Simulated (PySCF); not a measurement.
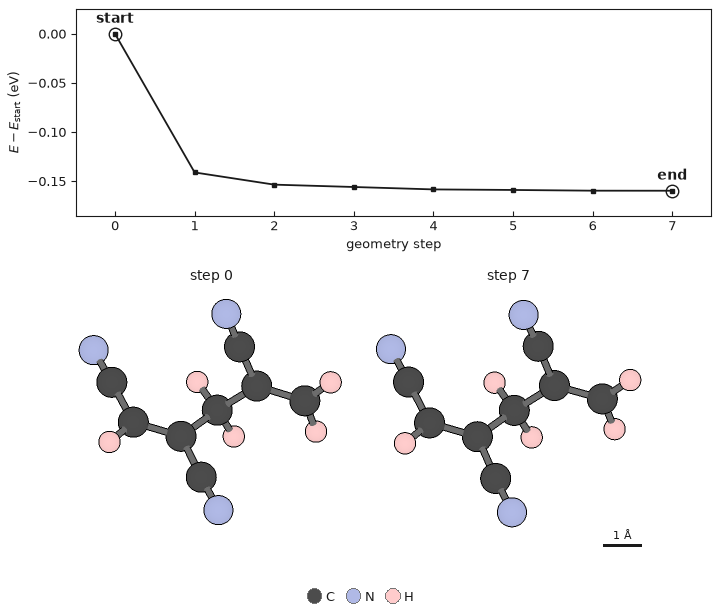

First and last geometry of a relaxation of C8H5N3, with the history of the run. A ball-and-stick model, seen face on.

The start comes from GFN2-xTB. Its atoms were then displaced at random by about 0.01 Å.

Level of theory: PBE0-D3(BJ)/def2-SVP geometry optimisation, gas phase (PySCF). 

> Read the history and describe the run.

It converged. The atom that moves furthest after the best rigid fit is an N atom (0.14 Å). By element the largest moves are N 0.14 Å, H 0.13 Å, C 0.10 Å. Some distances before and after: C–H 1.057 → 1.092 Å, C–C 1.409 → 1.435 Å, C–C 1.398 → 1.423 Å, C–H 1.076 → 1.100 Å. Bond angles that change, for instance: H–C–H 121.2° → 118.1°, C–C–H 117.5° → 120.6°, C–C–C 108.5° → 111.4°. After 7 geometry steps the energy has fallen by 0.160 eV.

The PBE0-D3(BJ)/def2-SVP geometry optimisation behind this (16 atoms in its input) took 1.9 min on one thread of AMD EPYC 7R13, with a peak memory of 0.74 GiB. The host was shared with other jobs.
